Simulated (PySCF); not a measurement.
# NdCl₆ (-3): ligand-field states

Aim: compute the ligand-field states of NdCl₆ (-3).

Computed with PySCF 2.14.0 and routines of our own; the level stands in each step. Atoms count from 0.

## (1) The system as given

7 atoms, charge -3, states of the metal's open shell are computed; geometry from: model geometry, bond lengths from ionic radii.

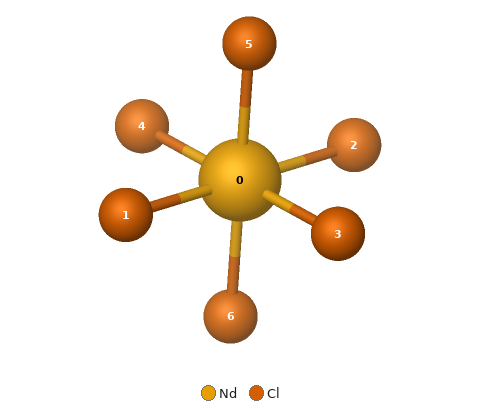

The starting geometry (neodymium amber, chlorine orange); sticks join atoms by distance alone.

## (2) Ligand-field states: state-averaged CASSCF in water

What the job is given:

```
{"job": {"kind": "lf", "basis": {"metal": "x2c-TZVPall", "ligand": "x2c-SVPall"}, "nevpt": false, "solvent": "water"}, "charge": -3, "metal": "Nd", "open_shell": "f3"}
Nd     0.000000     0.000000     0.000000
Cl     0.000000     0.000000     2.693000
Cl     0.000000     0.000000    -2.693000
Cl     2.693000     0.000000     0.000000
Cl    -2.693000     0.000000     0.000000
Cl     0.000000     2.693000     0.000000
Cl    -0.000000    -2.693000     0.000000
```

Level: state-averaged CASSCF of the metal f shell, state-interaction spin-orbit coupling.

Command:

```console
$ OMP_NUM_THREADS=1 python lf_run.py task.json out
```

The driver reads the jobs from task.json and runs them one after another.

The log of the run:

```text
basis functions 212, electrons 165, active (3e, 7o)
stage 1: DIIS on the effective Fock matrix, level shift 0.30
cycle   1  E = -12378.7049410845  dE = -1.238e+04  max|g| = 3.035e+00
cycle   2  E = -12384.0024206166  dE = -5.297e+00  max|g| = 2.017e+00
cycle   3  E = -12385.1937521191  dE = -1.191e+00  max|g| = 1.017e+00
cycle   4  E = -12385.3998566698  dE = -2.061e-01  max|g| = 1.320e-01
cycle   5  E = -12385.4083394570  dE = -8.483e-03  max|g| = 8.559e-02
cycle   6  E = -12385.4150168218  dE = -6.677e-03  max|g| = 5.477e-02
cycle   7  E = -12385.4001704881  dE =  1.485e-02  max|g| = 1.239e-01
cycle   8  E = -12385.3376073070  dE =  6.256e-02  max|g| = 2.732e-01
cycle   9  E = -12385.1077464692  dE =  2.299e-01  max|g| = 5.972e-01
cycle  10  E = -12383.7645077679  dE =  1.343e+00  max|g| = 1.830e+00
cycle  11  E = -12379.0731000820  dE =  4.691e+00  max|g| = 3.911e+00
cycle  12  E = -12370.3596568330  dE =  8.713e+00  max|g| = 6.784e+00
cycle  13  E = -12361.2834183703  dE =  9.076e+00  max|g| = 6.429e+00
cycle  14  E = -12354.5985853944  dE =  6.685e+00  max|g| = 5.915e+00
cycle  15  E = -12351.8702923763  dE =  2.728e+00  max|g| = 5.191e+00
stage 2: quasi-Newton rotations from the point of smallest gradient
cycle  17  E = -12385.4185620162  dE = -3.545e-03  max|g| = 1.003e-02
cycle  18  E = -12385.4187261803  dE = -1.642e-04  max|g| = 7.531e-03
cycle  19  E = -12385.4187528756  dE = -2.670e-05  max|g| = 1.692e-03
cycle  20  E = -12385.4187540232  dE = -1.148e-06  max|g| = 1.615e-04
cycle  21  E = -12385.4187540810  dE = -5.779e-08  max|g| = 4.112e-05
cycle  22  E = -12385.4187540863  dE = -5.306e-09  max|g| = 1.339e-05
cycle  23  E = -12385.4187540865  dE = -1.855e-10  max|g| = 3.864e-06
converged average energy = -12385.4187540865

 mult deg   label        CASSCF/cm-1   NEVPT2/cm-1
   4   1   4A2u                0.0
   4   3   4T2u              131.9
   4   2   4Eu               241.1
   4   3   4T1u              426.4
   4   1   4A1u              450.6
   4   3   4T2u              504.2
   2   3   2T1u            14116.2
   2   3   2T2u            14168.1
   2   2   2Eu             14363.7
   2   3   2T1u            14383.6
   4   3   4T1u            14385.2
   4   1   4A1u            14498.8
   4   3   4T2u            14568.5
   4   1   4A2u            14638.5
   2   1   2A1u            18809.5
   2   2   2Eu             18817.6
   2   3   2T1u            18824.0
   2   3   2T2u            18864.9
   2   3   2T1u            21185.7
   2   3   2T2u            21228.6
   2   1   2A2u            21370.7
   2   3   2T2u            21483.9
   2   2   2Eu             21517.3
   2   3   2T1u            21553.3
   4   3   4T2u            22300.1
   4   2   4Eu             22560.1
   4   3   4T1u            22807.5
   4   1   4A1u            23143.5
   2   3   2T2u            26018.0
   2   2   2Eu             26063.5
   2   3   2T1u            26112.7
   2   3   2T2u            34309.2
   2   1   2A1u            34345.3
   2   3   2T1u            34360.5
   2   2   2Eu             34522.2
   2   3   2T2u            34582.0
   2   1   2A2u            34655.1
   2   1   2A1u            35161.4
   2   3   2T1u            35178.2
   2   2   2Eu             35197.3
   2   3   2T2u            35227.2
   2   3   2T1u            35302.4
   2   2   2Eu             35385.2
   2   3   2T2u            35388.9
   4   3   4T2u            36642.5
   4   2   4Eu             37040.4
   2   3   2T1u            39311.0
   2   2   2Eu             39325.8
   2   3   2T1u            39462.9
   2   3   2T2u            39542.9
   2   2   2Eu             40169.4
   2   3   2T2u            40610.7
   2   3   2T1u            47603.0
   2   3   2T2u            47652.0
   2   1   2A2u            47870.5
   2   3   2T2u            60495.8
   2   2   2Eu             60533.9
   2   3   2T1u            60606.2
   2   1   2A1u            60678.9
   2   1   2A2u            86304.1

spin-orbit levels / cm-1
      0.00  x4  4T2u 0.43 4A2u 0.22 4Eu 0.16
     98.82  x2  4Eu 0.43 4T2u 0.29 4T2u 0.26
    259.59  x4  4T1u 0.43 4T2u 0.34 4A1u 0.16
   1962.98  x2  4T2u 0.45 4Eu 0.33 4T1u 0.20
   1965.63  x4  4T2u 0.30 4Eu 0.24 4T2u 0.24
   2107.96  x4  4T1u 0.36 4T2u 0.23 4A1u 0.21
   2125.25  x2  4T1u 0.41 4T2u 0.40 4T2u 0.15
   4001.64  x2  4T2u 0.48 4Eu 0.41 4T1u 0.07
   4016.98  x4  4T2u 0.32 4Eu 0.21 4A2u 0.20
   4173.28  x4  4T2u 0.39 4A1u 0.27 4T2u 0.16
   4176.06  x2  4T1u 0.61 4Eu 0.19 4T2u 0.15
   4196.14  x2  4T1u 0.59 4T2u 0.27 4T2u 0.12
   6101.40  x4  4T2u 0.48 4A2u 0.26 4Eu 0.20
   6176.20  x2  4Eu 0.51 4T2u 0.42 4T2u 0.05
   6351.53  x4  4T1u 0.43 4T2u 0.29 4T2u 0.16
   6403.32  x4  4T1u 0.41 4A1u 0.26 4T2u 0.24
   6436.00  x2  4T2u 0.80 4T1u 0.11 4Eu 0.07
  15327.41  x2  2T1u 0.78 2A1u 0.08 2T1u 0.06
  15444.10  x4  2T2u 0.43 4T1u 0.13 2T1u 0.12
  15529.42  x4  4T1u 0.32 4T2u 0.18 2Eu 0.13
```

It took 48 s on 1 thread of Arm Neoverse V1, shared host; peak memory 0.66 GiB.

Warnings kept with the result: spin Hamiltonian not valid, low-lying orbital states.

From this job:

| quantity | value |
| --- | --- |
| spin-orbit constant ζ | 917 cm⁻¹ |

Powder susceptibility:

| T (K) | χT (cm³ K/mol) | μ(eff) |
| --- | --- | --- |
| 2 | 0.797 | 2.52 |
| 5 | 0.821 | 2.56 |
| 10 | 0.860 | 2.62 |
| 20 | 0.939 | 2.74 |
| 30 | 1.015 | 2.85 |
| 50 | 1.147 | 3.03 |
| 75 | 1.271 | 3.19 |
| 100 | 1.359 | 3.30 |
| 150 | 1.471 | 3.43 |
| 200 | 1.536 | 3.50 |
| 250 | 1.577 | 3.55 |
| 300 | 1.607 | 3.58 |

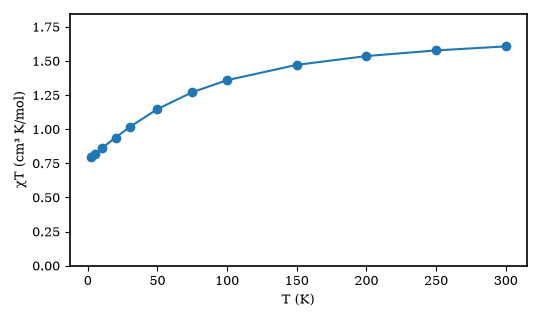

χT against temperature.

Orbitals, density, ELF and potential are computed afterwards from the orbital file.

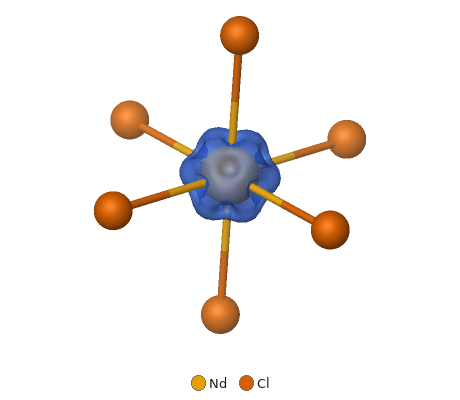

Spin density at ±0.2 e/Å³ (alpha excess blue, beta excess red).

In these pictures sticks join atoms by distance alone, so bonds to metals can be missing or extra.

## (3) Ligand-field states: state-averaged CASSCF (axial bond length × 0.9) in water

What the job is given:

```
{"job": {"kind": "lf", "basis": {"metal": "x2c-TZVPall", "ligand": "x2c-SVPall"}, "nevpt": false, "solvent": "water", "reuse": true}, "charge": -3, "metal": "Nd", "open_shell": "f3"}
Nd     0.000000     0.000000     0.000000
Cl     0.000000     0.000000     2.423700
Cl     0.000000     0.000000    -2.423700
Cl     2.693000     0.000000     0.000000
Cl    -2.693000     0.000000     0.000000
Cl     0.000000     2.693000     0.000000
Cl    -0.000000    -2.693000     0.000000
```

Level: state-averaged CASSCF of the metal f shell, state-interaction spin-orbit coupling.

The log of the run:

```text
basis functions 212, electrons 165, active (3e, 7o)
start from the orbitals of the previous structure
stage 1: DIIS on the effective Fock matrix, level shift 0.30
cycle   1  E = -12382.7272402586  dE = -1.238e+04  max|g| = 1.504e+01
cycle   2  E = -12384.9206183628  dE = -2.193e+00  max|g| = 7.401e-01
cycle   3  E = -12385.1930829728  dE = -2.725e-01  max|g| = 4.043e-01
cycle   4  E = -12385.2674349653  dE = -7.435e-02  max|g| = 2.625e-01
cycle   5  E = -12385.3461408011  dE = -7.871e-02  max|g| = 1.141e-01
cycle   6  E = -12385.3416596441  dE =  4.481e-03  max|g| = 1.809e-01
cycle   7  E = -12385.3292401328  dE =  1.242e-02  max|g| = 1.851e-01
cycle   8  E = -12385.2978840147  dE =  3.136e-02  max|g| = 2.741e-01
cycle   9  E = -12385.2448102252  dE =  5.307e-02  max|g| = 4.007e-01
cycle  10  E = -12385.1051410535  dE =  1.397e-01  max|g| = 6.613e-01
cycle  11  E = -12384.9440780687  dE =  1.611e-01  max|g| = 9.145e-01
cycle  12  E = -12384.5385492350  dE =  4.055e-01  max|g| = 1.447e+00
cycle  13  E = -12383.1394685174  dE =  1.399e+00  max|g| = 2.716e+00
cycle  14  E = -12379.6233765360  dE =  3.516e+00  max|g| = 4.308e+00
cycle  15  E = -12372.6454338046  dE =  6.978e+00  max|g| = 5.238e+00
stage 2: quasi-Newton rotations from the point of smallest gradient
cycle  17  E = -12385.3665567158  dE = -2.042e-02  max|g| = 1.908e-02
cycle  18  E = -12385.3675074268  dE = -9.507e-04  max|g| = 4.848e-03
cycle  19  E = -12385.3675475335  dE = -4.011e-05  max|g| = 1.632e-03
cycle  20  E = -12385.3675497454  dE = -2.212e-06  max|g| = 9.663e-04
cycle  21  E = -12385.3675502354  dE = -4.900e-07  max|g| = 1.102e-04
cycle  22  E = -12385.3675502634  dE = -2.800e-08  max|g| = 2.592e-05
cycle  23  E = -12385.3675502653  dE = -1.943e-09  max|g| = 7.964e-06
converged average energy = -12385.3675502653

 mult deg   label        CASSCF/cm-1   NEVPT2/cm-1
   4   1   4B1u                0.0
   4   1   4B2u               52.0
   4   1   4B1u              262.8
   4   2   4Eu               282.2
   4   1   4A1u              505.6
   4   1   4A2u              596.3
   4   2   4Eu               600.8
   4   1   4B2u              621.3
   4   1   4A1u              647.1
   4   2   4Eu               789.5
   2   2   2Eu             14097.7
   2   1   2A2u            14161.3
   2   2   2Eu             14202.8
   4   1   4A2u            14227.4
   2   1   2B2u            14235.6
   2   1   2B1u            14429.1
   2   2   2Eu             14464.5
   2   1   2A1u            14466.1
   4   2   4Eu             14476.7
   2   1   2A2u            14476.7
   4   1   4A1u            14556.6
   4   2   4Eu             14658.0
   4   1   4B2u            14666.1
   4   1   4B1u            14744.4
   2   1   2A1u            18751.3
   2   2   2Eu             18782.7
   2   1   2B1u            18795.6
   2   1   2B2u            18832.2
   2   2   2Eu             18884.3
   2   1   2A1u            18896.6
   2   1   2A2u            18906.6
   2   2   2Eu             20908.4
   2   1   2B2u            21292.4
   2   1   2A2u            21297.1
   2   2   2Eu             21325.2
   2   1   2B1u            21337.3
   2   1   2B2u            21490.3
   2   2   2Eu             21587.3
   2   1   2B1u            21606.4
   2   1   2A1u            21638.6
   2   2   2Eu             21651.9
   2   1   2A2u            21674.7
   4   1   4B2u            22177.1
   4   2   4Eu             22270.6
   4   1   4B1u            22431.1
   4   1   4A1u            22672.2
   4   1   4A2u            22860.1
   4   2   4Eu             22897.3
   4   1   4A1u            23335.5
   2   1   2A1u            25898.0
   2   2   2Eu             25903.8
   2   1   2A2u            25990.2
   2   1   2B2u            26163.8
   2   2   2Eu             26168.9
   2   1   2B1u            26214.3
   2   2   2Eu             34085.4
   2   1   2B2u            34169.1
   2   1   2A1u            34215.3
   2   1   2A2u            34242.3
   2   2   2Eu             34245.7

spin-orbit levels / cm-1
      0.00  x2  4B2u 0.41 4B1u 0.34 4Eu 0.09
    136.10  x2  4Eu 0.46 4B1u 0.20 4B1u 0.10
    295.17  x2  4A1u 0.24 4Eu 0.24 4Eu 0.15
    397.62  x2  4Eu 0.36 4B2u 0.23 4A1u 0.14
    490.02  x2  4Eu 0.41 4Eu 0.16 4A2u 0.16
   1944.18  x2  4B2u 0.39 4B1u 0.28 4Eu 0.15
   2137.59  x2  4Eu 0.39 4A1u 0.27 4Eu 0.12
   2144.71  x2  4Eu 0.24 4B1u 0.24 4Eu 0.12
   2265.23  x2  4Eu 0.31 4A1u 0.24 4A2u 0.15
   2273.48  x2  4Eu 0.31 4A1u 0.15 4Eu 0.15
   2292.97  x2  4Eu 0.28 4Eu 0.22 4A2u 0.15
   3960.60  x2  4B2u 0.42 4B1u 0.30 4B1u 0.13
   4169.72  x2  4Eu 0.43 4A1u 0.27 4B2u 0.09
   4188.08  x2  4B1u 0.24 4Eu 0.21 4Eu 0.15
   4318.16  x2  4B2u 0.28 4A1u 0.22 4Eu 0.20
   4319.15  x2  4Eu 0.43 4A1u 0.19 4Eu 0.10
   4341.08  x2  4Eu 0.42 4A2u 0.20 4A1u 0.10
   4351.33  x2  4Eu 0.38 4Eu 0.22 4A2u 0.15
   6008.49  x2  4B2u 0.47 4B1u 0.37 4B1u 0.10
   6241.18  x2  4Eu 0.41 4B1u 0.24 4B1u 0.11
   6306.57  x2  4Eu 0.42 4A1u 0.27 4B1u 0.18
   6455.93  x2  4A2u 0.29 4Eu 0.26 4Eu 0.14
   6518.69  x2  4Eu 0.46 4B2u 0.26 4A1u 0.11
   6546.01  x2  4Eu 0.49 4A1u 0.32 4B2u 0.13
   6584.95  x2  4Eu 0.38 4A2u 0.29 4A1u 0.15
   6622.17  x2  4Eu 0.75 4B2u 0.10 4Eu 0.04
  15331.26  x2  2Eu 0.35 2A2u 0.27 2Eu 0.15
  15443.16  x2  2Eu 0.27 4A2u 0.17 2Eu 0.14
  15512.11  x2  2B2u 0.29 2Eu 0.24 2B1u 0.13
  15532.43  x2  4Eu 0.23 4A2u 0.14 2Eu 0.14
```

It took 38 s on 1 thread of Arm Neoverse V1, shared host; peak memory 0.67 GiB.

Warnings kept with the result: spin Hamiltonian not valid, low-lying orbital states.

In short:

```
             quantity     value
spin-orbit constant ζ  912 cm⁻¹
```

Powder susceptibility:

| T (K) | χT (cm³ K/mol) | μ(eff) |
| --- | --- | --- |
| 2 | 1.148 | 3.03 |
| 20 | 1.176 | 3.07 |
| 100 | 1.285 | 3.21 |
| 300 | 1.536 | 3.50 |

## (4) Ligand-field states: state-averaged CASSCF (axial bond length × 0.95) in water

Settings changed since step 3:

```diff
@@ -2,4 +2,4 @@
 Nd     0.000000     0.000000     0.000000
-Cl     0.000000     0.000000     2.423700
-Cl     0.000000     0.000000    -2.423700
+Cl     0.000000     0.000000     2.558300
+Cl     0.000000     0.000000    -2.558300
 Cl     2.693000     0.000000     0.000000
```

Level: state-averaged CASSCF of the metal f shell, state-interaction spin-orbit coupling.

The log of the run:

```text
basis functions 212, electrons 165, active (3e, 7o)
start from the orbitals of the previous structure
stage 1: DIIS on the effective Fock matrix, level shift 0.30
cycle   1  E = -12384.3873527744  dE = -1.238e+04  max|g| = 1.093e+01
cycle   2  E = -12385.3531265201  dE = -9.658e-01  max|g| = 4.210e-01
cycle   3  E = -12385.3905670551  dE = -3.744e-02  max|g| = 1.157e-01
cycle   4  E = -12385.3563672915  dE =  3.420e-02  max|g| = 2.151e-01
cycle   5  E = -12385.3407509245  dE =  1.562e-02  max|g| = 2.393e-01
cycle   6  E = -12385.3063498869  dE =  3.440e-02  max|g| = 3.228e-01
cycle   7  E = -12385.2364086068  dE =  6.994e-02  max|g| = 5.166e-01
cycle   8  E = -12385.0495158590  dE =  1.869e-01  max|g| = 7.196e-01
cycle   9  E = -12384.6380753951  dE =  4.114e-01  max|g| = 1.252e+00
cycle  10  E = -12383.6858132240  dE =  9.523e-01  max|g| = 2.149e+00
cycle  11  E = -12381.7898669063  dE =  1.896e+00  max|g| = 3.361e+00
cycle  12  E = -12379.1611530862  dE =  2.629e+00  max|g| = 4.123e+00
cycle  13  E = -12376.3550663766  dE =  2.806e+00  max|g| = 3.108e+00
cycle  14  E = -12373.2368137284  dE =  3.118e+00  max|g| = 4.649e+00
cycle  15  E = -12368.8366857607  dE =  4.400e+00  max|g| = 7.231e+00
stage 2: quasi-Newton rotations from the point of smallest gradient
cycle  17  E = -12385.4012099747  dE = -1.064e-02  max|g| = 2.470e-02
cycle  18  E = -12385.4021318844  dE = -9.219e-04  max|g| = 2.052e-02
cycle  19  E = -12385.4023368114  dE = -2.049e-04  max|g| = 2.098e-03
cycle  20  E = -12385.4023427962  dE = -5.985e-06  max|g| = 6.661e-04
cycle  21  E = -12385.4023432307  dE = -4.345e-07  max|g| = 1.422e-04
cycle  22  E = -12385.4023432573  dE = -2.658e-08  max|g| = 3.248e-05
cycle  23  E = -12385.4023432593  dE = -2.012e-09  max|g| = 7.804e-06
converged average energy = -12385.4023432593

 mult deg   label        CASSCF/cm-1   NEVPT2/cm-1
   4   1   4B1u                0.0
   4   1   4B2u               83.4
   4   2   4Eu               193.9
   4   1   4B1u              228.4
   4   1   4A1u              350.0
   4   1   4A2u              485.5
   4   2   4Eu               490.3
   4   1   4A1u              519.0
   4   1   4B2u              544.4
   4   2   4Eu               605.2
   2   2   2Eu             14107.3
   2   1   2A2u            14127.3
   2   2   2Eu             14171.6
   2   1   2B2u            14188.2
   4   1   4A2u            14302.0
   2   1   2B1u            14383.4
   2   1   2A1u            14400.2
   2   2   2Eu             14410.8
   2   1   2A2u            14415.7
   4   2   4Eu             14425.3
   4   1   4A1u            14515.8
   4   2   4Eu             14596.1
   4   1   4B2u            14601.5
   4   1   4B1u            14672.9
   2   1   2A1u            18773.2
   2   2   2Eu             18795.9
   2   1   2B1u            18800.3
   2   1   2B2u            18844.8
   2   1   2A1u            18854.7
   2   1   2A2u            18864.6
   2   2   2Eu             18870.0
   2   2   2Eu             21049.7
   2   1   2A2u            21241.5
   2   2   2Eu             21266.8
   2   1   2B2u            21267.7
   2   1   2B1u            21352.2
   2   1   2B2u            21456.6
   2   2   2Eu             21529.9
   2   1   2B1u            21540.7
   2   1   2A1u            21561.8
   2   2   2Eu             21576.7
   2   1   2A2u            21599.7
   4   1   4B2u            22240.8
   4   2   4Eu             22283.7
   4   1   4B1u            22498.8
   4   1   4A1u            22604.6
   4   1   4A2u            22824.5
   4   2   4Eu             22834.6
   4   1   4A1u            23209.9
   2   2   2Eu             25955.3
   2   1   2A1u            25973.6
   2   1   2A2u            26044.2
   2   1   2B2u            26088.8
   2   1   2B1u            26136.4
   2   2   2Eu             26138.6
   2   2   2Eu             34215.9
   2   1   2B2u            34256.8
   2   1   2A1u            34290.7
   2   2   2Eu             34311.7
   2   1   2A2u            34312.9

spin-orbit levels / cm-1
      0.00  x2  4B2u 0.38 4B1u 0.28 4B1u 0.11
     55.57  x2  4Eu 0.45 4B1u 0.16 4B1u 0.14
    171.62  x2  4A1u 0.27 4Eu 0.26 4B1u 0.14
    313.40  x2  4Eu 0.36 4B2u 0.22 4A1u 0.15
    348.50  x2  4Eu 0.39 4Eu 0.21 4A1u 0.16
   1946.58  x2  4B2u 0.37 4B1u 0.20 4B1u 0.20
   2035.33  x2  4Eu 0.40 4A1u 0.28 4Eu 0.10
   2039.99  x2  4Eu 0.28 4B1u 0.18 4Eu 0.14
   2167.93  x2  4Eu 0.27 4A1u 0.20 4Eu 0.19
   2170.89  x2  4Eu 0.28 4A1u 0.23 4A2u 0.15
   2188.81  x2  4Eu 0.27 4Eu 0.26 4B2u 0.15
   3979.91  x2  4B2u 0.40 4B1u 0.22 4B1u 0.21
   4074.95  x2  4Eu 0.43 4A1u 0.30 4B2u 0.09
   4088.83  x2  4Eu 0.27 4B1u 0.17 4Eu 0.16
   4228.74  x2  4B2u 0.25 4A1u 0.25 4Eu 0.18
   4231.77  x2  4Eu 0.35 4A1u 0.28 4Eu 0.11
   4234.18  x2  4Eu 0.40 4A2u 0.20 4Eu 0.11
   4255.01  x2  4Eu 0.39 4A2u 0.18 4Eu 0.17
   6059.24  x2  4B2u 0.45 4B1u 0.31 4B1u 0.15
   6160.97  x2  4Eu 0.45 4B1u 0.18 4B1u 0.17
   6227.67  x2  4Eu 0.41 4A1u 0.31 4B1u 0.17
   6388.62  x2  4A2u 0.29 4Eu 0.20 4Eu 0.17
   6419.59  x2  4Eu 0.42 4B2u 0.17 4Eu 0.17
   6456.01  x2  4Eu 0.47 4A1u 0.28 4B2u 0.15
   6470.61  x2  4Eu 0.35 4A2u 0.27 4A1u 0.21
   6501.85  x2  4Eu 0.59 4B2u 0.21 4Eu 0.08
  15327.40  x2  2Eu 0.45 2A2u 0.27 2Eu 0.05
  15443.67  x2  2Eu 0.27 2Eu 0.16 4A2u 0.14
  15470.01  x2  2B2u 0.30 2Eu 0.21 2B1u 0.11
  15524.38  x2  4Eu 0.21 4A2u 0.16 4Eu 0.12
```

It took 37 s on 1 thread of Arm Neoverse V1, shared host; peak memory 0.67 GiB.

Warnings kept with the result: spin Hamiltonian not valid, low-lying orbital states.

In short:

```csv
quantity,value
spin-orbit constant ζ,915 cm⁻¹
```

Powder susceptibility:

| T (K) | χT (cm³ K/mol) | μ(eff) |
| --- | --- | --- |
| 2 | 1.038 | 2.88 |
| 20 | 1.099 | 2.96 |
| 100 | 1.317 | 3.25 |
| 300 | 1.582 | 3.56 |

[end of part 1 of 2]
